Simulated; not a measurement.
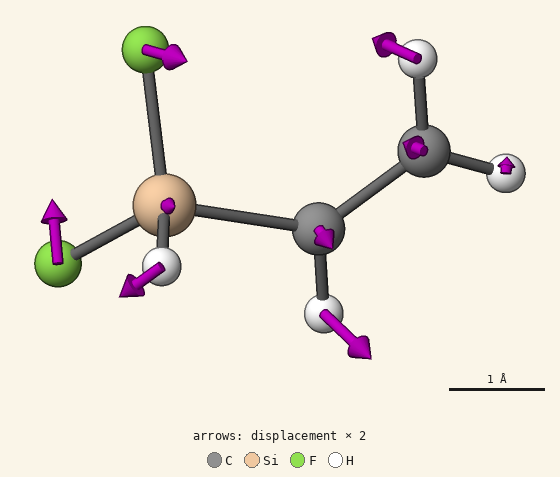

This is a relaxation of C₂H₄F₂Si (coarse preliminary run). The starting structure is drawn; purple arrows show the displacements, magnified 2 times. The two geometries are superimposed by the best rigid fit.

A ball-and-stick model, seen at a tilt.

The start comes from a force field.

These are results of RKS PBE-D4/def2-SVP, not measurements. (force threshold 0.03 eV/Å; at most 200 steps)

What did the optimiser do to the structure, and how much energy did it gain?

Answer. The energy falls by 36.4 kJ/mol in 7 geometry steps. The largest force component goes from 3.7 to 0.022 eV/Å. The atom that moves furthest after the best rigid fit is an H atom (0.44 Å). Largest moves by element: H 0.44 Å, F 0.36 Å, C 0.17 Å, Si 0.08 Å. Among the contacts that change: C–H 1.039 → 1.106 Å, F–Si 1.566 → 1.632 Å, H–Si 1.540 → 1.493 Å, C–H 1.057 → 1.104 Å. Among the angles between lasting bonds that change: C–C–Si 128.1° → 121.2°, Si–C–H 113.0° → 119.6°, F–Si–F 112.3° → 107.2°. Among other motions, groups turn about C–Si by about 30°.

The run behind this (9 atoms in its input) needed 16 s on 2 threads (processor not recorded). The program was a development build.
